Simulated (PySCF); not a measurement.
# Run report: CH7ClNSi (charge +1), geometry relaxation

CH7ClNSi, charge +1, computed with PBE0-D3(BJ)/def2-SVPD geometry optimisation, gas phase (PySCF 2.14.0).

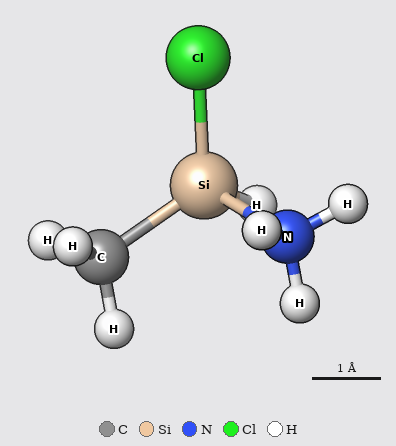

Fig. 1: The input geometry (ball-and-stick view, seen at a tilt). Bond lengths as drawn: Cl–Si 1.98 Å, C–H 1.09 Å, C–Si 1.88 Å, H–N 1.02 Å, H–Si 1.45 Å and N–Si 1.98 Å.

### Key numbers

- outcome: converged
- total energy: −845.931588 hartree
- point group: C1
- hardware: 1 CPU thread, shared host
- wall time: 53 s
- peak memory: 0.58 GiB

### Input file
```
{"job": {"xc": "PBE0", "basis": "def2-SVPD", "d3": "d3bj", "grid": 2, "kind": "geom"}, "charge": 1, "multiplicity": 1}
C      0.786086     0.504557     1.246978
Si    -0.007180    -0.854989     0.210260
N     -0.615035     0.193146    -1.349818
Cl    -1.710428    -1.618543     0.866533
H      0.057054     1.241765     1.583647
H      1.238214     0.088559     2.144821
H      1.578087     1.034636     0.722024
H      0.884616    -1.758163    -0.496862
H      0.158068     0.647437    -1.837283
H     -1.270968     0.922060    -1.065226
H     -1.098514    -0.400466    -2.025073
```

The first line tells a small driver script what to run in PySCF; the rest is the geometry in Å.

Launch command:
```bash
OMP_NUM_THREADS=1 python <driver script> task.json out
```

### What the program printed
```
step   0  E = -845.92704468  max force = 0.041641
step   1  E = -845.92741878  max force = 0.030953
step   2  E = -845.93081904  max force = 0.012632
step   3  E = -845.93152033  max force = 0.003058
step   4  E = -845.93158100  max force = 0.000781
step   5  E = -845.93158779  max force = 0.000400
optimisation converged
```

### Trajectory as extended XYZ (Å, eV, eV/Å), 6 frames, from step=0 to step=5
```
11
Properties=species:S:1:pos:R:3:forces:R:3 step=0 energy=-23018.84736
C     0.7861    0.5046    1.2470   -0.5217  -0.7436  -0.2658
Si   -0.0072   -0.8550    0.2103    1.0781   2.1413  -0.4040
N    -0.6150    0.1931   -1.3498    0.0732  -0.4649   0.5721
Cl   -1.7104   -1.6185    0.8665   -0.9052  -0.5125   0.3981
H     0.0570    1.2418    1.5837   -0.3600   0.1740   0.0585
H     1.2382    0.0886    2.1448    0.1553  -0.2718   0.3536
H     1.5781    1.0346    0.7220    0.3097   0.0644  -0.4077
H     0.8846   -1.7582   -0.4969    0.2215  -0.5069  -0.1071
H     0.1581    0.6474   -1.8373    0.1157   0.0553  -0.0610
H    -1.2710    0.9221   -1.0652   -0.0893   0.1073  -0.0037
H    -1.0985   -0.4005   -2.0251   -0.0775  -0.0426  -0.1330
11
Properties=species:S:1:pos:R:3:forces:R:3 step=1 energy=-23018.85754
C     0.7838   -0.0761    1.3789    0.0357   0.5804  -0.4181
Si   -0.0776   -0.6946   -0.1372    0.2829  -1.4055   1.5917
N    -0.5315    0.7043   -1.2421   -0.2775   0.6295  -0.6201
Cl   -1.8901   -1.4979    0.3808    0.0304   0.1253  -0.3177
H     0.1415    0.6366    1.9207    0.0566   0.0100   0.0044
H     1.0637   -0.8671    2.0882   -0.1209  -0.2140  -0.1950
H     1.7122    0.4379    1.0791    0.0374   0.0546   0.1282
H     0.7080   -1.5947   -1.0069   -0.0817   0.1073  -0.2114
H     0.2851    1.2021   -1.6159   -0.0139   0.0390  -0.0080
H    -1.1371    1.4006   -0.7915    0.0242   0.0024   0.0313
H    -1.0580    0.3476   -2.0511    0.0269   0.0711   0.0147
11
Properties=species:S:1:pos:R:3:forces:R:3 step=2 energy=-23018.95006
C     0.7992   -0.0535    1.3698   -0.0940   0.3440  -0.1325
Si   -0.0840   -0.7367   -0.0937    0.0839  -0.6496   0.5316
N    -0.5348    0.7023   -1.2208   -0.0687   0.2653  -0.3532
Cl   -1.9354   -1.5236    0.2767    0.1166   0.1141  -0.0373
H     0.1689    0.6720    1.9077    0.0286  -0.0257   0.0442
H     1.0773   -0.8475    2.0764   -0.0486  -0.1086  -0.0480
H     1.7271    0.4545    1.0567   -0.0134  -0.0408   0.0140
H     0.6938   -1.6277   -0.9812   -0.0339   0.1006  -0.1192
H     0.2845    1.2048   -1.5829   -0.0345   0.0086   0.0314
H    -1.1423    1.3948   -0.7668    0.0438  -0.0384   0.0282
H    -1.0543    0.3592   -2.0389    0.0202   0.0305   0.0407
11
Properties=species:S:1:pos:R:3:forces:R:3 step=3 energy=-23018.96915
C     0.7906   -0.0436    1.3684    0.0467   0.1573  -0.0291
Si   -0.0709   -0.7614   -0.0821   -0.1122  -0.1001   0.0543
N    -0.5293    0.7037   -1.2286    0.0076  -0.0118  -0.0753
Cl   -1.9230   -1.5218    0.3047    0.0332   0.0266  -0.0336
H     0.1592    0.6746    1.9136   -0.0114  -0.0469   0.0008
H     1.0611   -0.8535    2.0619    0.0073  -0.0173   0.0194
H     1.7201    0.4625    1.0614    0.0185  -0.0366   0.0224
H     0.6900   -1.6334   -1.0025   -0.0004   0.0549  -0.0208
H     0.2869    1.2098   -1.5899   -0.0066  -0.0105   0.0256
H    -1.1290    1.3916   -0.7600    0.0145  -0.0199   0.0262
H    -1.0559    0.3703   -2.0439    0.0027   0.0044   0.0102
11
Properties=species:S:1:pos:R:3:forces:R:3 step=4 energy=-23018.97080
C     0.7928   -0.0377    1.3679    0.0086   0.0211  -0.0175
Si   -0.0751   -0.7650   -0.0778   -0.0401  -0.0136  -0.0008
N    -0.5290    0.6986   -1.2279   -0.0022  -0.0030  -0.0181
Cl   -1.9300   -1.5209    0.2932    0.0183   0.0071   0.0062
H     0.1605    0.6764    1.9158   -0.0130  -0.0132   0.0045
H     1.0642   -0.8485    2.0617    0.0015   0.0040   0.0099
H     1.7241    0.4639    1.0608    0.0057  -0.0172   0.0007
H     0.6854   -1.6247   -1.0082    0.0178   0.0071   0.0003
H     0.2890    1.2042   -1.5839    0.0053   0.0004   0.0082
H    -1.1269    1.3841   -0.7546   -0.0009   0.0043   0.0051
H    -1.0552    0.3680   -2.0440   -0.0010   0.0031   0.0015
11
Properties=species:S:1:pos:R:3:forces:R:3 step=5 energy=-23018.97098
C     0.7925   -0.0374    1.3668    0.0066   0.0029  -0.0073
Si   -0.0756   -0.7657   -0.0781   -0.0206  -0.0019  -0.0063
N    -0.5292    0.6985   -1.2287   -0.0034  -0.0038   0.0017
Cl   -1.9295   -1.5204    0.2973    0.0102   0.0008   0.0012
H     0.1583    0.6750    1.9147   -0.0041  -0.0020   0.0022
H     1.0635   -0.8476    2.0617   -0.0020   0.0025   0.0035
H     1.7249    0.4625    1.0607    0.0009  -0.0052   0.0006
H     0.6873   -1.6233   -1.0089    0.0084   0.0027   0.0019
H     0.2898    1.2037   -1.5828    0.0030  -0.0005   0.0032
H    -1.1264    1.3840   -0.7542    0.0005   0.0017  -0.0001
H    -1.0555    0.3695   -2.0454    0.0006   0.0029  -0.0007
```

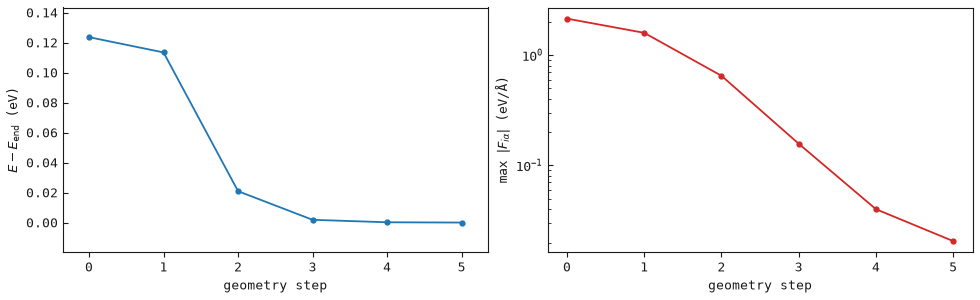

Fig. 2: Progress of the relaxation, step by step (steps are counted from 0).

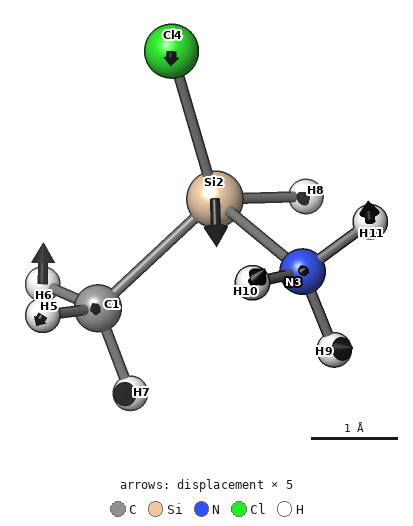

Fig. 3: The starting structure with the displacements as black arrows, magnified 5 times (ball-and-stick view, seen at a tilt). The two geometries are laid on each other by the best rigid fit. The atom that moves furthest after the best rigid fit is Si2 (0.12 Å). By element the largest moves are Si 0.12 Å, H 0.10 Å, Cl 0.04 Å, C 0.02 Å, N 0.02 Å. Among the contacts that change: Si2–N3 1.975 → 1.917 Å, Si2–Cl4 1.979 → 2.036 Å, C1–Si2 1.885 → 1.836 Å, Si2–H8 1.453 → 1.478 Å. Among the angles that change: C1–Si2–N3 100.4° → 106.3°, Cl4–Si2–H8 116.7° → 111.8°, N3–Si2–H8 97.7° → 100.8°. After 5 geometry steps the energy has fallen by 0.124 eV. Largest force component: 2.1 eV/Å at the start, 0.021 eV/Å at the end. (Atoms are counted from 1 in the order of the input.)

Hardware used: one thread of Arm Neoverse V1. The machine was shared with other jobs.
